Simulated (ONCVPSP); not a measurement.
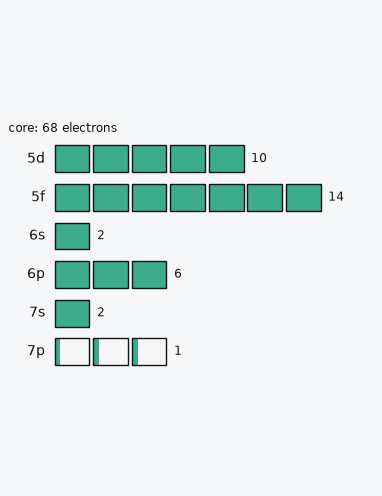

*The valence shells of the reference configuration: a box for each of the 2l + 1 orbitals, shaded by the share of the shell that is filled, with the electron count at the right.*

# Lr: pseudopotential generation

- system: lawrencium (Lr, Z = 103), core [Xe] 4f14, reference valence 5d10 5f14 6s2 6p6 7s2 7p1, valence charge 35.
- method: ONCV potential, revPBE, scalar-relativistic, made with ONCVPSP 4.0.1

**Key numbers**

- outcome: generated, with a ghost state
- cutoffs needed: 285 Ha and 325 Ha (the cutoffs at which the residual kinetic energy of the hardest occupied pseudo-wave falls to 1 and 0.1 mHa per electron)
- ghost test: GHOST(-) flagged for s at -1274.3 eV, p at -259.7 eV; GHOST(+) flagged for s at 143.9 eV
- configuration tests: 1 of 4 tests not solved
- rms error of d²Exc/dni dnj: 2.61 mHa without and 1.06 mHa with the model core
- largest excitation error among the tests solved: +42 meV (all-electron minus pseudo) for 5d10 5f14 6s2 6p6 6d1 7s1 7p0
- range over which the phases arctan(r R′/R) at the test radius agree within 0.05 rad (a looser test near the poles than one of phase shifts): s: up to about 4.4 Ha; p: up to about 3.2 Ha; d: up to about 2.3 Ha; f: over the whole range computed
- hardware: 1 CPU thread, shared host
- wall time: 4.9 s

**Remarks**

The potential has a bound ghost state, so it can't be used as it stands. Warnings of the program, in the generation or the tests: psatom: WARNING lschvkbb convergence error n,l,iter= 3 1 4.

**Input file**
```
# ATOM AND REFERENCE CONFIGURATION
# atsym  z   nc   nv     iexc    psfile
  Lr 103.00   12    6  -102130      upf
#
#   n    l    f
    1    0    2.00
    2    0    2.00
    2    1    6.00
    3    0    2.00
    3    1    6.00
    3    2   10.00
    4    0    2.00
    4    1    6.00
    4    2   10.00
    4    3   14.00
    5    0    2.00
    5    1    6.00
    5    2   10.00
    5    3   14.00
    6    0    2.00
    6    1    6.00
    7    0    2.00
    7    1    1.00
#
# PSEUDOPOTENTIAL AND OPTIMIZATION
# lmax
    3
#
#   l,   rc,      ep,       ncon, nbas, qcut
    0    1.65    0.00    4    8    6.70
    1    2.60    0.00    4    9    4.40
    2    1.10    0.00    4    9   17.30
    3    0.90    0.00    5    8   11.50
#
# LOCAL POTENTIAL
# lloc, lpopt,  rc(5),   dvloc0
    3    5    0.90    0.00
#
# VANDERBILT-KLEINMAN-BYLANDER PROJECTORs
# l, nproj, debl
    0    2    2.20
    1    2    3.10
    2    1    1.60
    3    0    3.30
#
# MODEL CORE CHARGE
# icmod, fcfact, rcfact
    3    4.25    1.65
#
# LOG DERIVATIVE ANALYSIS
# epsh1, epsh2, depsh
   -7.00    5.00    0.04
#
# OUTPUT GRID
# rlmax, drl
    6.00    0.01
#
# TEST CONFIGURATIONS
# ncnf
    4
# nvcnf
#   n    l    f
    6
    5    2   10.00
    5    3   14.00
    6    0    2.00
    6    1    6.00
    7    0    2.00
    7    1    0.00
#
    6
    5    2   10.00
    5    3   14.00
    6    0    2.00
    6    1    6.00
    7    0    1.00
    7    1    0.00
#
    6
    5    2   10.00
    5    3   14.00
    6    0    2.00
    6    1    6.00
    7    0    0.00
    7    1    0.00
#
    7
    5    2   10.00
    5    3   14.00
    6    0    2.00
    6    1    6.00
    7    0    1.00
    7    1    0.00
    6    2    1.00
#
```

Command:
```bash
oncvpsp.x < Lr.dat > Lr.out
```

**Log (extracts)**
```
ONCVPSP  (Optimized Norm-Conservinng Vanderbilt PSeudopotential)
scalar-relativistic version 4.0.1

#   n    l    f        energy (Ha)
    1    0    2.00    -5.6725102E+03
    2    0    2.00    -1.1099588E+03
    2    1    6.00    -8.7569218E+02
    3    0    2.00    -2.8995729E+02
    3    1    6.00    -2.2664293E+02
    3    2   10.00    -1.8187802E+02
    4    0    2.00    -7.8594072E+01
    4    1    6.00    -5.8060765E+01
    4    2   10.00    -4.0995834E+01
    4    3   14.00    -2.4075892E+01
    5    0    2.00    -1.8456571E+01
    5    1    6.00    -1.1828016E+01
    5    2   10.00    -5.9015292E+00
    5    3   14.00    -5.2592495E-01
    6    0    2.00    -2.7075630E+00
    6    1    6.00    -1.1878655E+00
    7    0    2.00    -2.3882598E-01
    7    1    1.00    -6.8586241E-02

Reference configufation results
  iterations    36
  all-electron total energy (Ha)   -3.75499641D+04

Begin loop to  construct optimized pseudo wave functions
and semi-local pseudopoentials for all angular momenta

Calculating optimized projector #   1

 for l=   0

    Fraction of norm inside rc  0.898505
    Optimizing pswf for qcut=   6.69 a_B^-1,  ecut=  22.39 Ha
    Residual kinetic energy error=  6.31D-05 Ha

    Energy error per electron        Cutoff
         Ha          eV             Ha
         0.01000     0.27211       15.05
         0.00100     0.02721       18.50
         0.00010     0.00272       22.20
         0.00001     0.00027       59.44

Calculating optimized projector #   2

 for l=   0

    Fraction of norm inside rc  0.046253
    Optimizing pswf for qcut=   6.69 a_B^-1,  ecut=  22.39 Ha
    Residual kinetic energy error=  2.91D-05 Ha

    Energy error per electron        Cutoff
         Ha          eV             Ha
         0.01000     0.27211       12.34
         0.00100     0.02721       17.06
         0.00010     0.00272       20.56
         0.00001     0.00027       30.10

Calculating optimized projector #   1

 for l=   1

    Fraction of norm inside rc  0.967688
    Optimizing pswf for qcut=   4.41 a_B^-1,  ecut=   9.71 Ha
    Residual kinetic energy error=  1.23D-05 Ha

    Energy error per electron        Cutoff
         Ha          eV             Ha
         0.01000     0.27211        5.75
         0.00100     0.02721        7.31
         0.00010     0.00272        8.68
         0.00001     0.00027       10.02

Calculating optimized projector #   2

 for l=   1

    Fraction of norm inside rc  0.048516
    Optimizing pswf for qcut=   4.41 a_B^-1,  ecut=   9.71 Ha
    Residual kinetic energy error=  1.56D-06 Ha

    Energy error per electron        Cutoff
         Ha          eV             Ha
         0.01000     0.27211        3.80
         0.00100     0.02721        5.79
         0.00010     0.00272        7.29
         0.00001     0.00027        8.76

Calculating optimized projector #   1

 for l=   2

    Fraction of norm inside rc  0.939423
    Optimizing pswf for qcut=  17.29 a_B^-1,  ecut= 149.53 Ha
    Residual kinetic energy error=  1.60D-08 Ha

    Energy error per electron        Cutoff
         Ha          eV             Ha
         0.01000     0.27211       60.35
         0.00100     0.02721       73.76
         0.00010     0.00272       85.41
         0.00001     0.00027       96.37

Calculating optimized projector #   1

 for l=   3

    Fraction of norm inside rc  0.492803
    Optimizing pswf for qcut=  11.48 a_B^-1,  ecut=  65.90 Ha
    Residual kinetic energy error=  7.02D-02 Ha

    Energy error per electron        Cutoff
         Ha          eV             Ha
         0.01000     0.27211      143.04
         0.00100     0.02721      284.72
         0.00010     0.00272      325.40
         0.00001     0.00027      354.14

Construct Vanderbilt / Kleinmman-Bylander projectors

B matrix Hermiticity error, ll=   0
   1   2    3.6685E-04

  Orthonormal projector coefficients  2.3972E+01  3.1223E+00

B matrix Hermiticity error, ll=   1
   1   2    7.4181E-05

  Orthonormal projector coefficients  1.6481E+01  7.9831E-01

Model core correction analysis
  based on d2Exc/dn_idn_j

d2excae - all-electron derivatives

   -2.566641D-02   -1.714367D-02   -8.066014D-03   -3.720156D-03
   -6.377700D-04   -2.040109D-04
   -1.714371D-02   -1.637719D-02   -1.451700D-02   -1.011401D-02
   -1.527743D-03   -4.197922D-04
   -8.065954D-03   -1.451687D-02   -2.212784D-02   -1.726526D-02
   -1.271272D-03   -5.965568D-04
   -3.720132D-03   -1.011384D-02   -1.726516D-02   -2.099424D-02
   -3.951899D-03   -5.894313D-04
   -6.377688D-04   -1.527516D-03   -1.270965D-03   -3.950975D-03
   -2.735602D-02   -1.609126D-02
   -2.040110D-04   -4.197064D-04   -5.965439D-04   -5.891079D-04
   -1.608055D-02   -2.584766D-02

d2excps - pseudofunction derivatives with no core correction

   -3.632080D-02   -2.217122D-02   -1.221511D-02   -6.488682D-03
   -1.022315D-03   -3.769506D-04
   -2.217135D-02   -1.934901D-02   -1.668853D-02   -1.200906D-02
   -1.689888D-03   -5.174752D-04
   -1.221514D-02   -1.668843D-02   -2.095004D-02   -1.687203D-02
   -1.162399D-03   -5.464979D-04
   -6.488704D-03   -1.200894D-02   -1.687198D-02   -1.910512D-02
   -4.047066D-03   -5.123455D-04
   -1.022320D-03   -1.689660D-03   -1.162086D-03   -4.046141D-03
   -2.735970D-02   -1.609331D-02
   -3.769534D-04   -5.173900D-04   -5.464832D-04   -5.120192D-04
   -1.608260D-02   -2.584332D-02

rms 2nd derivative error    2.608887E-03

rmatch, rhocmatch    0.5420  102.9641

Teter function model core charge with specified parameters

d2excps - pseudofunction derivatives with core correction

   -2.223771D-02   -1.548531D-02   -9.645023D-03   -5.228990D-03
   -7.524931D-04   -2.928040D-04
   -1.548532D-02   -1.549354D-02   -1.509368D-02   -1.125472D-02
   -1.521922D-03   -4.671407D-04
   -9.644988D-03   -1.509358D-02   -2.013025D-02   -1.650901D-02
   -1.075825D-03   -5.213505D-04
   -5.228980D-03   -1.125459D-02   -1.650894D-02   -1.895293D-02
   -4.006166D-03   -5.012310D-04
   -7.524920D-04   -1.521692D-03   -1.075511D-03   -4.005242D-03
   -2.735031D-02   -1.609056D-02
   -2.928046D-04   -4.670549D-04   -5.213347D-04   -5.009044D-04
   -1.607985D-02   -2.584250D-02

rms 2nd derivative error    1.058061E-03

Pseudoatom total energy -568.736768

Diagnostic tests using Vanderbilt-Kleinman-Bylander pseudopotentials
  1 or more projectors used as specified by nproj input data

   l    rcore       rmatch      e in        delta e   norm test  slope test

   0   1.6589440   1.7093131  -2.7075630  -0.0000019   1.0002188   1.0002189
   0   1.6589440   1.7093131  -0.2388260   0.0000054   1.0000609   1.0000538

   1   2.6138355   2.6931972  -1.1878655   0.0000007   1.0001348   1.0001310
   1   2.6138355   2.6931972  -0.0685862   0.0000008   1.0000194   1.0000159

   2   1.1045084   1.1380437  -5.9015292  -0.0000264   0.9999787   1.0000056

   3   0.9012342   0.9285977  -0.5259249   0.0001627   1.0000287   0.9998916

 Testing for bound ghosts
   n   l    E NL Schr. Eq   E Basis Diag.   E Cutoff

       0                      -46.829009     95.91  WARNING - GHOST(-)
   1   0       -2.707565       -2.705035     95.91
   2   0       -0.238821       -0.166229     95.91

       1                       -9.545227     58.21  WARNING - GHOST(-)
   2   1       -1.187865       -1.183602     58.21
   3   1       -0.068585       -0.041804     58.21

   3   2       -5.901556       -5.900918    284.46

 Testing for highly-localized positive-energy ghosts
       l    <radius>/rc     E Basis Diag.   E Cutoff

       0        0.610288        5.288102     95.91  WARNING - GHOST(+)

Test configuration 0

   n   l     f        eae           eps        diff
   1   0  2.0000-5672.51021314
   2   0  2.0000-1109.95884458
   2   1  6.0000 -875.69218279
   3   0  2.0000 -289.95728877
   3   1  6.0000 -226.64292676
   3   2 10.0000 -181.87802205
   4   0  2.0000  -78.59407161
   4   1  6.0000  -58.06076475
   4   2 10.0000  -40.99583378
   4   3 14.0000  -24.07589186
   5   0  2.0000  -18.45657111
   5   1  6.0000  -11.82801588
   5   2 10.0000   -5.90152919   -5.90155557   -2.64D-05
   5   3 14.0000   -0.52592495   -0.52576229    1.63D-04
   6   0  2.0000   -2.70756301   -2.70756486   -1.85D-06
   6   1  6.0000   -1.18786553   -1.18786486    6.71D-07
   7   0  2.0000   -0.23882598   -0.23882056    5.42D-06
   7   1  1.0000   -0.06858624   -0.06858543    8.08D-07

    Total energies and differences
      AE_ref= -3.75499641D+04  AE_tst= -3.75499641D+04  dif=  0.00D+00
      PS_ref= -5.68736768D+02  PS_tst= -5.68736768D+02  dif=  3.30D-12
      PSP excitation error= -3.30D-12

Test configuration 1

   n   l     f        eae           eps        diff
   1   0  2.0000-5672.70838105
   2   0  2.0000-1110.15677213
   2   1  6.0000 -875.89012990
   3   0  2.0000 -290.15496701
   3   1  6.0000 -226.84060242
   3   2 10.0000 -182.07570013
   4   0  2.0000  -78.79168752
   4   1  6.0000  -58.25837787
   4   2 10.0000  -41.19344182
   4   3 14.0000  -24.27348546
   5   0  2.0000  -18.65408706
   5   1  6.0000  -12.02554403
   5   2 10.0000   -6.09906753   -6.09929175   -2.24D-04
   5   3 14.0000   -0.72329285   -0.72328720    5.65D-06
   6   0  2.0000   -2.90473365   -2.90484653   -1.13D-04
   6   1  6.0000   -1.38495537   -1.38507268   -1.17D-04
   7   0  2.0000   -0.41772501   -0.41771514    9.87D-06

    Total energies and differences
      AE_ref= -3.75499641D+04  AE_tst= -3.75498238D+04  dif=  1.40D-01
      PS_ref= -5.68736768D+02  PS_tst= -5.68596307D+02  dif=  1.40D-01
      PSP excitation error= -9.01D-05

Test configuration 2

   n   l     f        eae           eps        diff
   1   0  2.0000-5673.02280295
   2   0  2.0000-1110.46992600
   2   1  6.0000 -876.20326345
   3   0  2.0000 -290.46712575
   3   1  6.0000 -227.15274105
   3   2 10.0000 -182.38785791
   4   0  2.0000  -79.10387167
   4   1  6.0000  -58.57055767
   4   2 10.0000  -41.50559921
   4   3 14.0000  -24.58555537
   5   0  2.0000  -18.96613164
   5   1  6.0000  -12.33769917
   5   2 10.0000   -6.41136355   -6.41153490   -1.71D-04
   5   3 14.0000   -1.03517528   -1.03516011    1.52D-05
   6   0  2.0000   -3.21759970   -3.21768635   -8.66D-05
   6   1  6.0000   -1.69453055   -1.69450277    2.78D-05
   7   0  1.0000   -0.66508478   -0.66507341    1.14D-05

    Total energies and differences
      AE_ref= -3.75499641D+04  AE_tst= -3.75492844D+04  dif=  6.80D-01
      PS_ref= -5.68736768D+02  PS_tst= -5.68056662D+02  dif=  6.80D-01
      PSP excitation error= -4.14D-04

Test configuration 3

psatom: WARNING lschvkbb convergence error n,l,iter=   3   1   4
ea(ii),et,emin,emax -7.397130E-02 -8.136844E-02 -8.136844E-02 -8.136844E-02
run_config: WARNING for fully non-local PS atom, stg. 1
 WARNING no output for configuration 4

Test configuration 4

   n   l     f        eae           eps        diff
   1   0  2.0000-5672.66811651
   2   0  2.0000-1110.11428064
   2   1  6.0000 -875.84759581
   3   0  2.0000 -290.11311889
   3   1  6.0000 -226.79877787
   3   2 10.0000 -182.03367241
   4   0  2.0000  -78.74992887
   4   1  6.0000  -58.21657073
   4   2 10.0000  -41.15157373
   4   3 14.0000  -24.23171150
   5   0  2.0000  -18.61196771
   5   1  6.0000  -11.98311721
   5   2 10.0000   -6.05586173   -6.05454770    1.31D-03
   5   3 14.0000   -0.67951236   -0.67840886    1.10D-03
   6   0  2.0000   -2.85918622   -2.85856527    6.21D-04
   6   1  6.0000   -1.34379748   -1.34305106    7.46D-04
   7   0  1.0000   -0.39824024   -0.39776661    4.74D-04
   6   2  1.0000   -0.26621536   -0.26741579   -1.20D-03

    Total energies and differences
      AE_ref= -3.75499641D+04  AE_tst= -3.75496947D+04  dif=  2.69D-01
      PS_ref= -5.68736768D+02  PS_tst= -5.68468892D+02  dif=  2.68D-01
      PSP excitation error=  1.56D-03
```

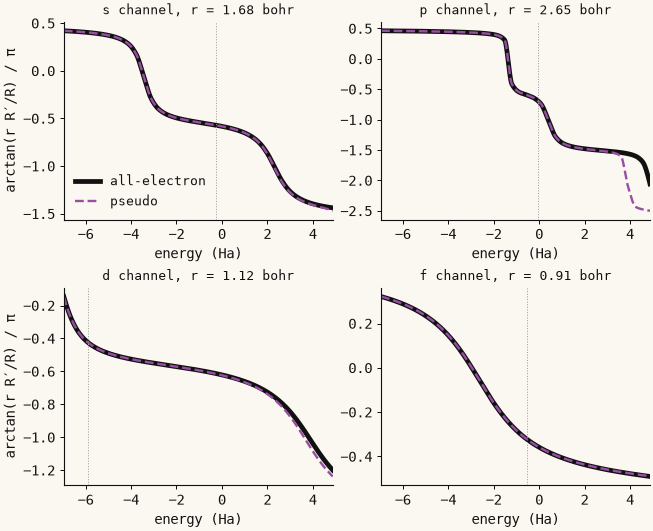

*Unwrapped phase arctan(r R′/R) in units of π against energy, all-electron (solid) and pseudo (dashed); the pseudo phase is matched to the all-electron one at the reference energy. Here R(r) is the radial function. A near-vertical step is a level narrower than the spacing of the points behind the curves. The dotted line marks the reference energy of the channel.*

- Range over which the phases agree within 0.05 rad: s: up to about 4.4 Ha; p: up to about 3.2 Ha; d: up to about 2.3 Ha; f: over the whole range drawn.
- Ghost states: Going away from the reference energies, the phases part by more than π/2 in: p at about 3.9 Ha (above its reference energy, pseudo phase lower). Such a step is either a state that only one of the two atoms has or an ordinary level shifted in energy. The separate test gives: GHOST(-) flagged for s at -1274.3 eV, p at -259.7 eV; GHOST(+) flagged for s at 143.9 eV. The bound ghosts lie below the range of the plot.

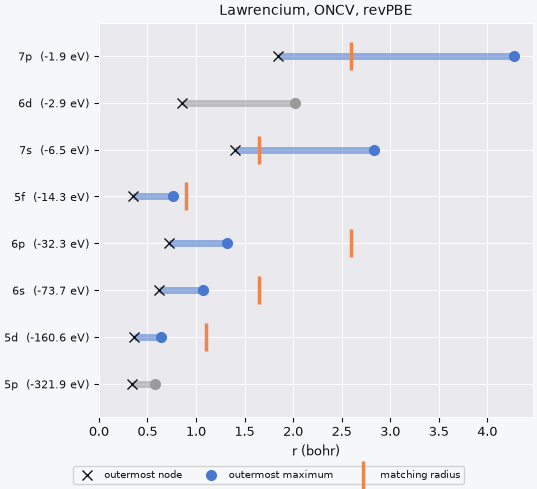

*Outer shells of the all-electron reference atom: each bar runs from the outermost node (or the nucleus) to the outermost maximum of u(r); the tick is the radius chosen for the pseudo-wave. Shells without a tick have no pseudo-wave of their own. Levels, nodes and maxima are from ld1.x, scalar-relativistic.*

- Radii against the shells: 5d: 1.10 bohr, outside the maximum; 6s: 1.65 bohr, outside the maximum; 6p: 2.60 bohr, outside the maximum; 5f: 0.90 bohr, outside the maximum; 7s: 1.65 bohr, between node and maximum; 7p: 2.60 bohr, between node and maximum.

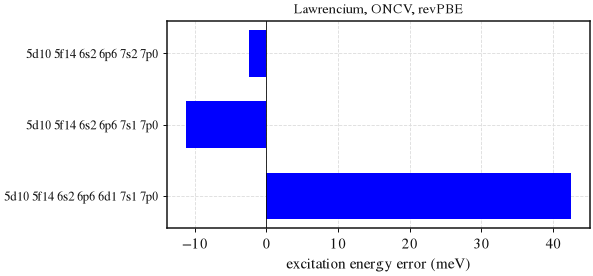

*Errors, all-electron minus pseudo, of the energies of valence configurations relative to the unpolarised reference 5d10 5f14 6s2 6p6 7s2 7p1. Not all tests gave a result: 1 of 4 tests not solved.*

- Worst configuration: 5d10 5f14 6s2 6p6 6d1 7s1 7p0 (charge +1): the error is +42 meV on an all-electron energy of +7.33 eV relative to the reference, or 0.58 %.
- Errors in meV: 5d10 5f14 6s2 6p6 7s2 7p0: -2.5; 5d10 5f14 6s2 6p6 7s1 7p0: -11; 5d10 5f14 6s2 6p6 6d1 7s1 7p0: +42.
- Configurations within 10 meV and within 50 meV: 1 and 3 of 3. The potential isn't sound: its ghost test gives GHOST(-) flagged for s at -1274.3 eV, p at -259.7 eV; GHOST(+) flagged for s at 143.9 eV.

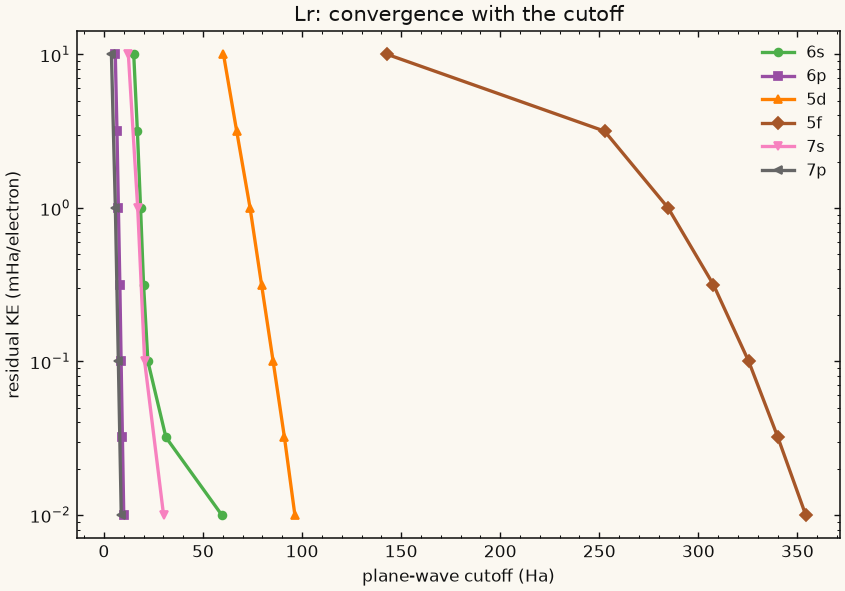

*Residual kinetic energy of the pseudo-waves (the first of each channel, and further valence shells) beyond the plane-wave cutoff, as the generator prints it.*

- Cutoffs for the occupied states: 285 Ha for 1 mHa and 325 Ha for 0.1 mHa per electron. The first is set by 5f.
- Hardest wave at 1 mHa per electron: 5f, with rc = 0.90 bohr and qcut = 11.5 1/bohr. The optimisation minimises, but can't always remove, the kinetic energy above qcut²/2 = 66.1 Ha, and a larger rc would as a rule soften the wave at some cost in transferability.
- Cutoffs for 1 mHa per electron: 5f: 285 Ha; 5d: 74 Ha; 6s: 18 Ha; 7s: 17 Ha; 6p: 7.3 Ha; 7p: 5.8 Ha.
